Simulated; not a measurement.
**CdAu (Pm-3m): a soft mode frozen in**

Aim: this structure of CdAu (Pm-3m) is to be tested for unstable modes, and one is followed downhill.

Main program and level: unnamed code; DFT PBEsol, scalar-relativistic, plane waves, PAW; PAW set soft_1.

### 1. Set-up

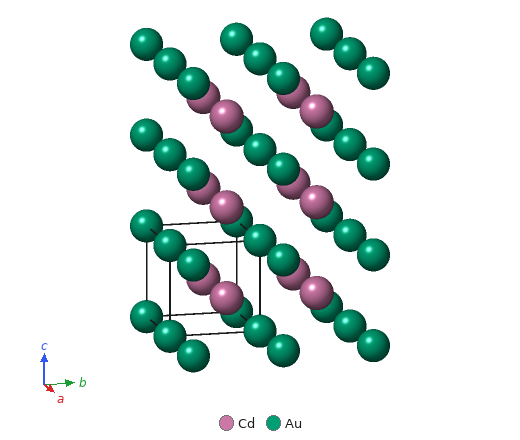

The starting structure, seen slightly off an axis (cadmium pink, gold teal). 2×2×3 cells are drawn. Some periodic images of atoms are drawn too.

### 2. Phonons on a q mesh

The cell comes from relaxations at this level that are not shown. Stability and thermal properties need the whole zone. Linear response on a 4×4×4 q mesh gives force constants as far as a supercell of that size would.

Contents of input.yaml:

```yaml
crystal:
  lattice:
    - [3.3174904026, 0.0, 0.0]
    - [0.0, 3.3174904026, 0.0]
    - [0.0, 0.0, 3.3174904026]
  atoms:
    - { symbol: Cd, position: [0.5, 0.5, 0.5] }
    - { symbol: Au, position: [0.0, 0.0, 0.0] }
kpoints:
  mp_grid: { grid: [12, 12, 12] }
hamiltonian:
  xc: pbesol
  pseudopotentials: { kind: paw, paw: { folder: soft_1 }, xc_functional: pbe }
scf:
  occupations: { method: methfessel_paxton, width: 0.2 }
output:
  eigenvalues: true
phonons:
  method: dfpt
  qmesh: [4, 4, 4]
  temperatures: { t_max: 1000, t_step: 50 }
  qpath:
    path:
      - [[0.0, 0.0, 0.0], [0.0, 0.5, 0.0], [0.5, 0.5, 0.0], [0.0, 0.0, 0.0], [0.5, 0.5, 0.5], [0.0, 0.5, 0.0]]
      - [[0.5, 0.5, 0.5], [0.5, 0.5, 0.0]]
    npoints: 10
```

Started as:

```sh
dft run input.yaml --threads 4 --pin off --max-ram 10240MiB --backend cpu --events-out ev --progress --plain --runs-dir out
```

Numbers of over 12 decimals in the logs are rounded to 6 here.

What it wrote:

```text
Engine: dft, aarch64-unknown-linux-gnu
Pseudopotentials: kind: paw
Pseudopotential: Cd, paw, valence charge 20, recommended cutoff 420 eV (normal), soft_1/Cd.paw
Pseudopotential: Au, paw, valence charge 19, recommended cutoff 420 eV (normal), soft_1/Au.paw
Functional definition: PBEsol
  exchange = pbesol_x
  correlation = pbesol_c
Crystal: 2 atoms, lattice volume = 36.511 Å³
Basis set: ecut = 420 eV, 739 PW (Γ), exchange–correlation on 48×48×48 points (8 copies of the dense FFT grid, shifted against one another)
Bands: 24, of which v1, the nominal top of the filled ones, is band 20 counted from 1 (19 counted from 0)
Symmetry: 48 space group operations
k-points: 84 of 1728
Non-local potential: Cd, projectors of the file, l = 0: 3, l = 1: 2, l = 2: 2, l = 3: 1
Non-local potential: Au, projectors of the file, l = 0: 3, l = 1: 2, l = 2: 2, l = 3: 1
PAW form: soft (Blöchl's): semilocal exchange-correlation on the pseudo side does not see the compensation charge
PAW frozen core: Cd, regenerated for the run's functional, and the local potential with it (the file was generated under x = pbe(κ = 0.804, μ = 0.219515), c = pbe(β = 0.066725))
PAW frozen core: Au, regenerated for the run's functional, and the local potential with it (the file was generated under x = pbe(κ = 0.804, μ = 0.219515), c = pbe(β = 0.066725))
PAW one-centre angular grid: Cd, 590 points (default); XC on 64 Gauss nodes
PAW one-centre angular grid: Au, 590 points (default); XC on 64 Gauss nodes
Initial density: superposition of atomic densities (chi_scale 0.1, normalization cell, long waves kept (reshape's long-wave potential 0.00 eV rms))
Initial wavefunctions: pseudopotential atomic-orbital guess
Functional: x = pbesol(κ = 0.804, μ = 0.123457), c = pbesol(β = 0.046)
SCF iter   1: F=—  HF=-21197.117228 eV  |F-HF|=—  |Δ(HF+E_count)|=         —  Δρ=1.68e-1  dr2=1.57e1  ethr=3.10e-3  ⟨swp⟩=4.8  Hψ=7456  notcnv=0
preconditioner: auto → Kerker (q_TF=auto, 2.758 Å⁻¹)  [metal: Δε(μ)=0.035 eV  Ē_g=13.068 eV  σ=0.200 eV  W_gap=0.15  n_scr=18 (ndim 8)  ℏωp=29.5 eV  f_vac=0.000  D(μ)=0.92/eV (n_scr^D=6)]
SCF iter   2: F=—  HF=-21193.618525 eV  |F-HF|=—  |Δ(HF+E_count)|=    3.50e0  S|Δr|=    0.00e0  Δρ=4.26e-2  dr2=1.22e0  ethr=3.10e-3  ⟨swp⟩=3.0  Hψ=4599  notcnv=0  defer=20
SCF iter   3: F=—  HF=-21193.357280 eV  |F-HF|=—  |Δ(HF+E_count)|=   2.61e-1  S|Δr|=    0.00e0  Δρ=1.70e-2  dr2=1.27e-1  ethr=3.10e-3  ⟨swp⟩=2.2  Hψ=3028  notcnv=0  defer=28
SCF iter   4: F=—  HF=-21193.342298 eV  |F-HF|=—  |Δ(HF+E_count)|=   1.50e-2  S|Δr|=    0.00e0  Δρ=4.35e-3  dr2=4.52e-3  ethr=3.25e-4  ⟨swp⟩=2.2  Hψ=3552  notcnv=0  defer=27
SCF iter   5: F=—  HF=-21193.341163 eV  |F-HF|=—  |Δ(HF+E_count)|=   1.14e-3  S|Δr|=    0.00e0  Δρ=1.26e-3  dr2=8.15e-4  ethr=1.16e-5  ⟨swp⟩=2.1  Hψ=3745  notcnv=0  defer=27
SCF iter   6: F=—  HF=-21193.340916 eV  |F-HF|=—  |Δ(HF+E_count)|=   2.47e-4  S|Δr|=    0.00e0  Δρ=4.79e-4  dr2=1.27e-4  ethr=2.09e-6  ⟨swp⟩=2.2  Hψ=3021  notcnv=0  defer=27
SCF iter   7: F=—  HF=-21193.340888 eV  |F-HF|=—  |Δ(HF+E_count)|=   2.84e-5  S|Δr|=    0.00e0  Δρ=7.92e-5  dr2=2.39e-6  ethr=3.26e-7  ⟨swp⟩=2.0  Hψ=2505  notcnv=0  defer=27
SCF iter   8: F=—  HF=-21193.340888 eV  |F-HF|=—  |Δ(HF+E_count)|=   2.75e-7  S|Δr|=    0.00e0  Δρ=2.24e-5  dr2=2.64e-7  ethr=6.12e-9  ⟨swp⟩=2.3  Hψ=2468  notcnv=0  defer=27
SCF iter   9: F=—  HF=-21193.340887 eV  |F-HF|=—  |Δ(HF+E_count)|=   5.31e-8  S|Δr|=    0.00e0  Δρ=2.26e-6  dr2=1.68e-9  ethr=6.78e-10  ⟨swp⟩=2.0  Hψ=2471  notcnv=0  defer=27
SCF iter  10: F=—  HF=-21193.340887 eV  |F-HF|=—  |Δ(HF+E_count)|=  2.40e-10  S|Δr|=    0.00e0  Δρ=4.17e-7  dr2=5.83e-11  ethr=4.31e-12  ⟨swp⟩=2.0  Hψ=3390  notcnv=0  defer=27
SCF iter  11: F=-21193.340887 eV  HF=-21193.340887 eV  |F-HF|=7.28e-12  |Δ(HF+E_count)|=  7.28e-12  S|Δr|=    0.00e0  Δρ=7.82e-8  dr2=2.32e-12  ethr=1.00e-12  ⟨swp⟩=6.7  Hψ=8817  notcnv=0
SCF 1 converged in 11 iterations: F = -21193.340887 eV  dr2 = 2.32e-12
  greatest PAW one-centre occupation: 1.000 electrons in one spin orbital (limit 2), on the Au atom at site 1 (counted from 0), in its partial waves of l = 0
phonons: the bands overlap, so this run is a metal and interpolates without the dipole-dipole term. If the crystal is really an insulator or semiconductor, its LO-TO splitting is missing
NSCF: frozen V_eff on 84 k-points
WARN: eigensolver did not converge (k=39): 1 band(s) unlocked after 20 sweeps at ethr=1.11e-12 eV (storage-precision floor; scheduled 1.00e-12 eV) (lowest unlocked band 23, counted from 0; max residual 2.61e-6 eV among the unlocked bands, 2.61e-6 eV over every band; other slots of this pass that fall short are told together in one closing line; warning suppressed until the next SCF loop or pass starts)
WARN: eigensolver did not converge in 3 slots of this pass, the one above among them; of largest residual over every band (k=49): 1 band(s) unlocked (lowest unlocked band 23, counted from 0; max residual 7.21e-6 eV among the unlocked bands, 7.21e-6 eV over every band); of lowest unlocked band (k=39): band 23
NSCF: frozen V_eff on 196 k-points
DFPT response loops at q = (0, 0, 0) (fractional): preconditioner auto → Kerker (q_TF=auto, 2.758 Å⁻¹) (partly filled bands, converged f_vac=0.000); β = 1.00, the filter's whole step (`scf.mixing.beta` (0.50) is not read by the response loops under this deck's `scf.mixing.preconditioner`; to damp them name `kerker` or `kerker_dos`, under which they read `scf.mixing.beta`, and type it under 1.00, their step now; both keys bind the ground state too); Broyden in place of MSR1
NSCF: frozen V_eff on 1176 k-points
DFPT response loops at q = (0, 0, 0.25) (fractional): mixed as the last ones told, above
NSCF: frozen V_eff on 686 k-points
DFPT response loops at q = (0, 0, -0.5) (fractional): mixed as the last ones told, above
NSCF: frozen V_eff on 2016 k-points
DFPT response loops at q = (0, 0.25, 0.25) (fractional): mixed as the last ones told, above
NSCF: frozen V_eff on 1176 k-points
DFPT response loops at q = (0, 0.25, -0.5) (fractional): mixed as the last ones told, above
NSCF: frozen V_eff on 686 k-points
DFPT response loops at q = (0, -0.5, -0.5) (fractional): mixed as the last ones told, above
NSCF: frozen V_eff on 1872 k-points
DFPT response loops at q = (0.25, 0.25, 0.25) (fractional): mixed as the last ones told, above
NSCF: frozen V_eff on 2016 k-points
DFPT response loops at q = (0.25, 0.25, -0.5) (fractional): mixed as the last ones told, above
NSCF: frozen V_eff on 1176 k-points
DFPT response loops at q = (0.25, -0.5, -0.5) (fractional): mixed as the last ones told, above
NSCF: frozen V_eff on 392 k-points
DFPT response loops at q = (-0.5, -0.5, -0.5) (fractional): mixed as the last ones told, above
SCF converged after 11 iterations
Stability not checked: this state was not tested for a lower state beside it, because cold or Methfessel-Paxton smearing, or corrected tetrahedra, fill the levels in a way that the test cannot read (fill_not_monotonic; see scf.lower_state_search)
Free energy (F): -21193.340887 eV
Harris-Foulkes:  -21193.340887 eV  (|F-HF|=7.28e-12)
Internal energy: -21193.340712 eV  (E = F + TS)
E sigma→0 (E₀):  -21193.340844 eV
Entropy (-TS):   -0.000175 eV (-0.088 meV/atom)
Fermi energy:    18.382197 eV
--- Per-component energies (eV) ---
  E_band       = -576.020282
  E_kinetic    = 1019.035765
  E_local      = -4468.657101  (includes V_loc(G=0)·N_el)
  E_nonlocal   = 222.833316
  E_hartree    = 2030.781064
  E_xc         = -370.754900
  E_vxc        = -458.278878  (∫ρ·V_xc dr)
  E_paw        = -13618.526611  (= ΣΔE_a)
  E_vpaw       = -952.517412  (= ΣTr[D̂ρ^β])
  E_aug_tail   = 0.001880  (compensation charges beyond the density's cutoff)
  E_ewald      = -6008.705613
  E_core_change = 0.651488  (= ΣΔE_core)
  E_smearing   = -0.000175  (= −TS)
  E_closure    = 0.000000  (closes the sum)
  Σ components = -21193.340887   (vs F -21193.340887, Δ=0.00e0)
--- Band table (eV; the first three rows and the last of 84) ---
  k-point 0: bands = [... 16 lower, 14.6845, 14.6845, 14.6845, 23.0903, 23.0903, 23.0903, 26.6009, 30.2487]
  k-point 1: bands = [... 16 lower, 14.6038, 14.6038, 14.6687, 22.1794, 23.3174, 23.3174, 27.1954, 30.1978]
  k-point 2: bands = [... 16 lower, 14.3959, 14.3959, 14.6252, 20.4944, 23.9633, 23.9633, 27.8282, 30.0543]
  k-point 83: bands = [... 16 lower, 15.1245, 15.1245, 20.2467, 20.5788, 22.2637, 22.2637, 22.2637, 23.7010]
--- Phonons (Γ-DFPT): 2 representative perturbations + reference (Σ response iterations 6) ---
  ASR residual: 1.613e-4 → 0.000e0 eV/Å²; symmetrization residual: 1.371e-5 eV/Å²
  ASR residual per site (eV/Å²): 8.19e-6 1.61e-4
  Γ frequencies (cm⁻¹): 0.00 0.00 0.00 122.65 122.65 122.65
--- Phonons (arbitrary-q DFPT): 10 irreducible q on the 4×4×4 mesh ---
  q = [0.0000, 0.0000, 0.0000] (star 1, of the zone-centre solve; hermiticity 6.93e-6, symmetrization 2.69e-11): -0.00 0.00 0.00 122.65 122.65 122.65
  q = [0.0000, 0.0000, 0.2500] (star 6, 4 solved perturbations in 1848 linear systems a pass and spin channel, the states on 588 of 1728 k-point pairs; hermiticity 7.38e-6, symmetrization 5.18e-13): 42.14 42.14 63.58 113.32 113.32 130.50
  q = [0.0000, 0.0000, -0.5000] (star 3, 4 solved perturbations in 1078 linear systems a pass and spin channel, the states on 343 of 1728 k-point pairs; hermiticity 6.03e-9, symmetrization 2.92e-9): 64.88 64.88 84.78 97.22 97.22 133.22
  q = [0.0000, 0.2500, 0.2500] (star 12, 4 solved perturbations in 3108 linear systems a pass and spin channel, the states on 1008 of 1728 k-point pairs; hermiticity 4.34e-6, symmetrization 3.49e-13): -16.26 56.47 74.13 106.67 119.90 138.38
  q = [0.0000, 0.2500, -0.5000] (star 12, 6 solved perturbations on 588 of 1728 k-point pairs; hermiticity 7.08e-6, symmetrization 2.45e-8): 38.15 39.91 67.08 97.59 133.87 145.49
  q = [0.0000, -0.5000, -0.5000] (star 3, 4 solved perturbations in 1078 linear systems a pass and spin channel, the states on 343 of 1728 k-point pairs; hermiticity 8.61e-6, symmetrization 3.25e-10): -25.41 -25.41 70.15 98.97 150.82 150.82
  q = [0.2500, 0.2500, 0.2500] (star 8, 2 solved perturbations on 936 of 1728 k-point pairs; hermiticity 4.13e-6, symmetrization 2.90e-12): 36.43 36.43 60.15 127.26 127.38 127.38
  q = [0.2500, 0.2500, -0.5000] (star 12, 4 solved perturbations in 3108 linear systems a pass and spin channel, the states on 1008 of 1728 k-point pairs; hermiticity 4.42e-6, symmetrization 1.26e-8): 34.27 39.35 67.23 109.01 133.52 142.38
  q = [0.2500, -0.5000, -0.5000] (star 6, 4 solved perturbations in 1848 linear systems a pass and spin channel, the states on 588 of 1728 k-point pairs; hermiticity 6.08e-6, symmetrization 8.45e-10): 34.16 34.16 67.45 107.75 139.18 139.18
  q = [-0.5000, -0.5000, -0.5000] (star 1, 2 solved perturbations on 196 of 1728 k-point pairs; hermiticity 3.07e-13, symmetrization 9.34e-13): 74.21 74.21 74.21 122.10 122.10 122.10
  sum rule: each row above includes the acoustic sum rule's correction from the zone centre's row sums; it moved no ω² by more than (0.47 cm⁻¹)²
  mesh force constants: q→R imaginary residual 4.27e-18; ASR residual 1.613e-4 → 0.000e0 eV/Å²; symmetrization residual 4.441e-15 eV/Å²
  interpolated dispersion: 62 rows × 6 modes
  density of states and harmonic sums: on the 20×20×20 q-mesh, interpolated from the force constants of a 4×4×4 supercell (no non-analytic term)
  largest difference from the sums on the solved wave vectors: F 5.72e-2 eV, S 6.84e-5 and C_V 1.15e-5 eV/K
  zero-point energy: 0.031724 eV/cell   skipped modes (ω ≤ 0): 68, of them read as no rigid motion or as one in doubt: 65 (1.988e-1 modes/cell left out, lowest -25.41 cm⁻¹)   left out of the sums: 3.32e-2 of the cell's modes: C_V's classical limit lies that fraction below 3 k_B per atom; for a crystal, a wire or a layer, F and S can be off by more, and a phonons.interpolated_qmesh denser along its periods is the remedy for the sampling
```

Wall time 4.6 min (4 threads of Arm Neoverse V2, shared host); peak memory 2.1 GiB; 18 min of CPU time.

This step gave:

```yaml
volume_per_atom: 18.26 Å³
gap_on_the_k_mesh: 0 eV
sum_rule_residual_before_enforcement: 1.61e-4 eV/Å²
lowest_frequency_on_the_path: -25.41 cm⁻¹
point_group: m-3m
highest_frequency_on_the_path_or_at_a_solved_wavevector: 150.8 cm⁻¹
highest_optical_mode_at_the_zone_centre_no_lo_to_term: 122.7 cm⁻¹
lowest_optical_zone_centre_mode: 122.7 cm⁻¹
lowest_mode_on_the_q_mesh_acoustic_modes_at_gamma_apart: -25.41 cm⁻¹
```

Frequencies (cm⁻¹) solved at each irreducible wavevector; negative means imaginary. Frequencies by wavevector, by row:

```
q in reciprocal lattice units  star  mode 1  mode 2  mode 3  mode 4  mode 5  mode 6
                        0 0 0     1       0       0       0   122.7   122.7   122.7
                     0 0 0.25     6    42.1    42.1    63.6   113.3   113.3   130.5
                     0 0 -0.5     3    64.9    64.9    84.8    97.2    97.2   133.2
                  0 0.25 0.25    12   -16.3    56.5    74.1   106.7   119.9   138.4
                  0 0.25 -0.5    12    38.1    39.9    67.1    97.6   133.9   145.5
                  0 -0.5 -0.5     3   -25.4   -25.4    70.2      99   150.8   150.8
               0.25 0.25 0.25     8    36.4    36.4    60.1   127.3   127.4   127.4
               0.25 0.25 -0.5    12    34.3    39.4    67.2     109   133.5   142.4
               0.25 -0.5 -0.5     6    34.2    34.2    67.5   107.8   139.2   139.2
               -0.5 -0.5 -0.5     1    74.2    74.2    74.2   122.1   122.1   122.1
```

Interpolated from a 4×4×4 q mesh. Phonon branches along the path, in cm⁻¹:

```
    point  branch 1  branch 2  branch 3  branch 4  branch 5  branch 6
        Γ         0         0         0       123       123       123
        X        65        65        85        97        97       133
        M       -25       -25        70        99       151       151
        Γ         0         0         0       123       123       123
        R        74        74        74       122       122       122
        X        65        65        85        97        97       133
jump to R        74        74        74       122       122       122
        M       -25       -25        70        99       151       151
```

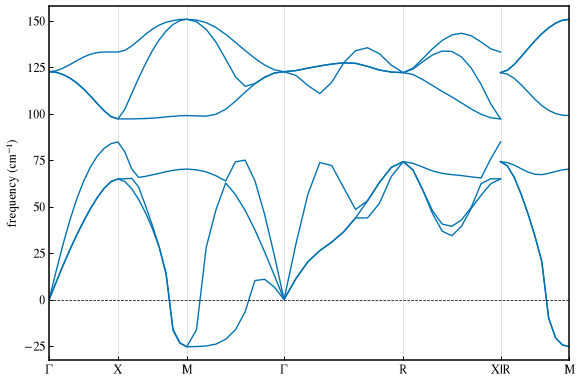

Phonon branches along the path.

Symmetry leaves 10 wavevectors to solve. The lowest mode among them, the acoustic zeros apart, lies at q = (0, -0.5, -0.5) and is imaginary, 25.4i cm⁻¹, so the energy falls along it.

### 3. The mode frozen in, largest atomic shift 0 Å

The mode followed lies at q = (0, 0.25, 0.25) with frequency 16.3i cm⁻¹, one of the unstable modes though not the softest. At small amplitude the distorted cell has space group no. 51 by a symmetry search on the positions. The undistorted cell that holds it gives the zero of energy on the same k mesh.

System of this step: CdAu. It takes space group Pm-3m (No. 221, cubic). The conventional cell has a = 3.317 Å, b = 3.317 Å, c = 3.317 Å, α = 90.00°, β = 90.00°, γ = 90.00°. Nearest to Cd lie 8 Au at 2.87 Å. Nearest to Au lie 8 Cd at 2.87 Å. Farther neighbours are not listed.

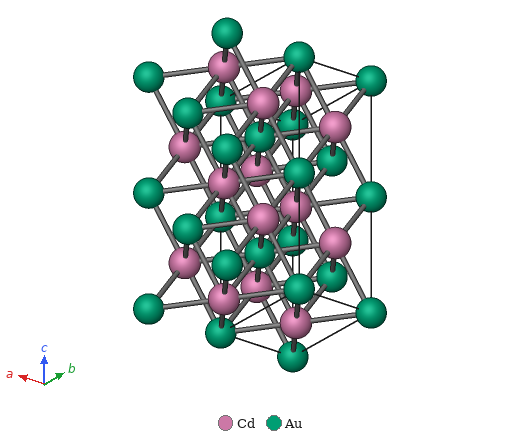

The cell of this step (cadmium pink, gold teal). 2×1×1 cells are drawn. Some periodic images of atoms are drawn too.

input.yaml, the sections that differ from step 2:

```yaml
crystal:
  lattice:
    - [3.3174904026, 0.0, 0.0]
    - [0.0, 3.3174904026, -3.3174904026]
    - [0.0, 6.6349808052, 6.6349808052]
  atoms:
    - { symbol: Cd, position: [0.5, 0.0, 0.25] }
    - { symbol: Cd, position: [0.5, 0.5, 0.5] }
    - { symbol: Cd, position: [0.5, 0.0, 0.75] }
    - { symbol: Cd, position: [0.5, 0.5, 0.0] }
    - { symbol: Au, position: [0.0, 0.0, 0.0] }
    - { symbol: Au, position: [0.0, 0.5, 0.25] }
    - { symbol: Au, position: [0.0, 0.0, 0.5] }
    - { symbol: Au, position: [0.0, 0.5, 0.75] }
kpoints:
  mp_grid: { grid: [10, 8, 4] }
output:
  forces: true
  stress: true
  eigenvalues: true
# hamiltonian, scf: as in step 2
# phonons: removed
```

What it wrote:

```text
[...]
Crystal: 8 atoms, lattice volume = 146.046 Å³
Basis set: ecut = 420 eV, 2903 PW (Γ), exchange–correlation on 48×64×128 points (8 copies of the dense FFT grid, shifted against one another)
Bands: 94, of which v1, the nominal top of the filled ones, is band 78 counted from 1 (77 counted from 0)
Symmetry: 32 space group operations
[...]
k-points: 90 of 320
[...]
k-point 0: bands = [... 74 lower, 15.0764, 16.5984, 16.5984, 18.7880, 19.9502, 19.9502, 20.3698, 20.3698, ... 12 higher]
  k-point 1: bands = [... 74 lower, 14.8156, 15.6946, 17.0010, 18.8597, 19.3996, 20.0579, 20.8643, 21.0445, ... 12 higher]
  k-point 2: bands = [... 74 lower, 14.6449, 14.6449, 17.8453, 17.8453, 19.8180, 19.8180, 21.6047, 21.6047, ... 12 higher]
  k-point 89: bands = [... 74 lower, 16.5408, 16.5408, 16.8614, 16.8614, 16.8614, 16.8614, 20.5306, 20.5306, ... 12 higher]
[key lines of the parts left out:]
SCF converged after 9 iterations
Free energy (F): -84773.341029 eV
Fermi energy:    18.355495 eV
P = ⅓ Tr σ = -0.1253 GPa (-1.253 kbar)
```

Run time: 14 s. Hardware: 4 threads; peak memory 1.1 GiB.

This step gave:

| Quantity | Value |
| --- | --- |
| pressure | -0.1253 GPa |
| energy from the undistorted cell | 0 meV/atom |

The run ends at a pressure of -0.13 GPa.

### 4. The mode frozen in, largest atomic shift 0.32 Å

The atoms are moved along the unstable eigenvector, the largest shift by 0.32 Å, with the cell fixed.

input.yaml, the sections that differ from step 3:

```yaml
crystal:
  lattice:
    - [3.3174904026, 0.0, 0.0]
    - [0.0, 3.3174904026, -3.3174904026]
    - [0.0, 6.6349808052, 6.6349808052]
  atoms:
    - { symbol: Cd, position: [0.5, 0.0, 0.25] }
    - { symbol: Cd, position: [0.5, 0.4370392322, 0.5] }
    - { symbol: Cd, position: [0.5, 0.0, 0.75] }
    - { symbol: Cd, position: [0.5, 0.5629607678, 0.0] }
    - { symbol: Au, position: [0.0, 0.0682064279, 0.0] }
    - { symbol: Au, position: [0.0, 0.5, 0.25] }
    - { symbol: Au, position: [0.0, -0.0682064279, 0.5] }
    - { symbol: Au, position: [0.0, 0.5, 0.75] }
# kpoints, hamiltonian, scf, output: as in step 3
```

What it wrote:

```text
[...]
Crystal: 8 atoms, lattice volume = 146.046 Å³
Basis set: ecut = 420 eV, 2903 PW (Γ), exchange–correlation on 48×64×128 points (8 copies of the dense FFT grid, shifted against one another)
Bands: 94, of which v1, the nominal top of the filled ones, is band 78 counted from 1 (77 counted from 0)
Symmetry: 8 space group operations
[...]
k-points: 90 of 320
[...]
k-point 0: bands = [... 74 lower, 15.1204, 16.5932, 16.7373, 18.6047, 19.4823, 20.0294, 20.0791, 20.6310, ... 12 higher]
  k-point 1: bands = [... 74 lower, 14.8950, 15.7013, 17.0725, 18.5641, 19.3881, 19.9441, 20.8777, 20.9128, ... 12 higher]
  k-point 2: bands = [... 74 lower, 14.6767, 14.6767, 17.7794, 17.7794, 19.7292, 19.7292, 21.3399, 21.3399, ... 12 higher]
  k-point 89: bands = [... 74 lower, 16.6555, 16.6555, 16.6878, 16.6878, 17.0949, 17.0949, 20.2311, 20.2311, ... 12 higher]
[key lines of the parts left out:]
SCF converged after 9 iterations
Free energy (F): -84773.357778 eV
Fermi energy:    18.348234 eV
P = ⅓ Tr σ = -0.0645 GPa (-0.645 kbar)
```

Elapsed: 15 s, on 4 threads; peak memory 1.1 GiB.

This step gave:

- pressure: -0.06449 GPa
- energy from the undistorted cell: -2.13 meV/atom

The energy, extrapolated to zero smearing, is -2.13 meV/atom against the undistorted cell.

The run ends at a pressure of -0.06 GPa, with forces up to 0.0099 eV/Å.

[end of part 1 of 3]

[Logs are printed without paths, hosts, clocks, repeated set-up lines and the standing remarks that a program may print on its own settings, such as how far it seeks lower states.]

[Hosts, paths, dates, database ids (printed as entryN), source tags and the programs' standing remarks are cut or masked in the printed files.]
